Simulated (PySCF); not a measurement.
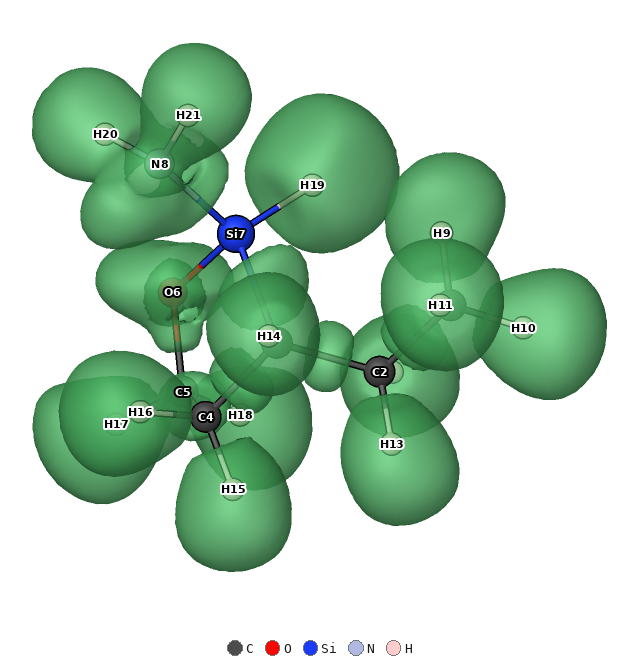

Figure. C₅H₁₃NOSi. Isosurface of the ELF at 0.75 (green), seen at a tilt. Core shells and regions of very low density are left out.

Geometry: GFN2-xTB.

Computed with PySCF 2.14.0, PBE0/pcSseg-1, SCF density, gas phase, non-relativistic.

Input

```
{"job": {"kind": "nmr", "xc": "PBE0", "basis": "pcSseg-1"}, "charge": 0, "multiplicity": 1}
C      2.287803     1.181328    -0.181875
C      1.602319    -0.163603     0.018868
C      0.232869    -0.016615     0.679987
C     -0.374857    -1.376797     1.045263
C     -1.158533    -1.874120    -0.167852
O     -1.856069    -0.794690    -0.737669
Si    -1.118248     0.645270    -0.495625
N     -2.232428     1.676098     0.321406
H      1.686885     1.824457    -0.819668
H      3.263701     1.048859    -0.644225
H      2.425181     1.682830     0.773945
H      1.495553    -0.662353    -0.947351
H      2.240992    -0.795628     0.644567
H      0.359874     0.573797     1.589415
H      0.379338    -2.106659     1.344244
H     -1.076481    -1.242506     1.870006
H     -1.889200    -2.641678     0.101727
H     -0.478575    -2.290988    -0.920229
H     -0.611749     1.108079    -1.791321
H     -3.199113     1.594949     0.048932
H     -1.988182     2.646913     0.421686
```

Run with:

```sh
OMP_NUM_THREADS=1 python probes_run.py task.json out
```

> Describe the localisation domains.

At this value the surface marks out four regions between bonded C–C atoms (shared pairs), one region between bonded C–Si atoms (shared pairs), eleven regions around hydrogen nuclei, one region on O in which the atom's valence shell and bonds are merged and one joined region spread over several atoms (H, N), in which their bonds and any lone pairs are merged.

Values along some short contacts:
C–O (1.41 Å): the ELF peaks at about 0.85 between the atoms: a polar covalent bond. C–C (1.52 Å): the ELF peaks at about 0.95 between the atoms (localised, covalent bonding).

Cost: the PBE0/pcSseg-1 NMR shielding run behind this (21 atoms in its input) took 82 s of wall time on one thread of Arm Neoverse N1, with a peak memory of 1 GiB. The host was shared with other jobs, which can slow a run.
